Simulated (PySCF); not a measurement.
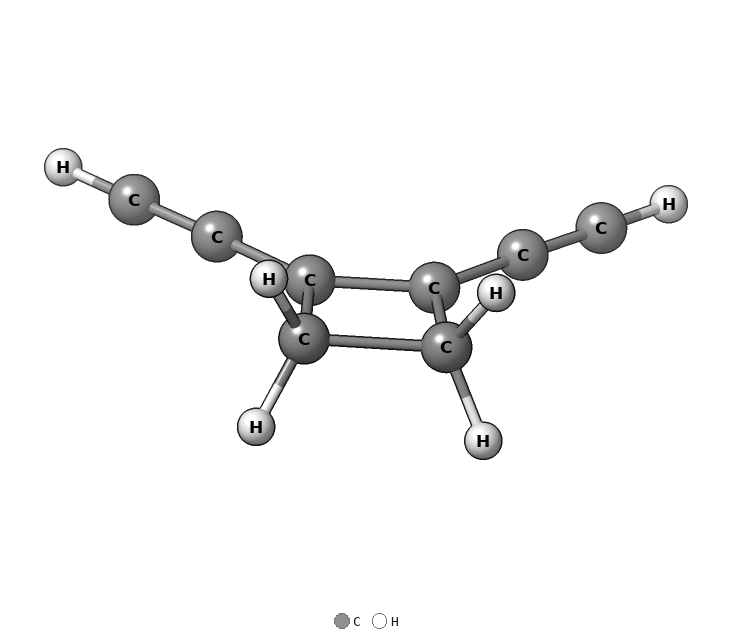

The picture shows a molecular structure as a ball-and-stick model. Every bond is drawn as one stick, whatever its order.

The computed structure is the end point of a GFN2-xTB optimisation. No frequency run is at hand to confirm it as a minimum.

What does the picture show?

The molecule is C8H6. Its SMILES string is `C#CC1=C(C#C)CC1`. Independent rings (smallest set): 1 of 4 members. Among its groups: alkene, alkyne. This geometry has C2v symmetry. Coordination, clear cases only: 4 C linear.

The TDDFT B3LYP/def2-SVPD run behind this (14 atoms in its input) took 29 s on one thread (processor not recorded).
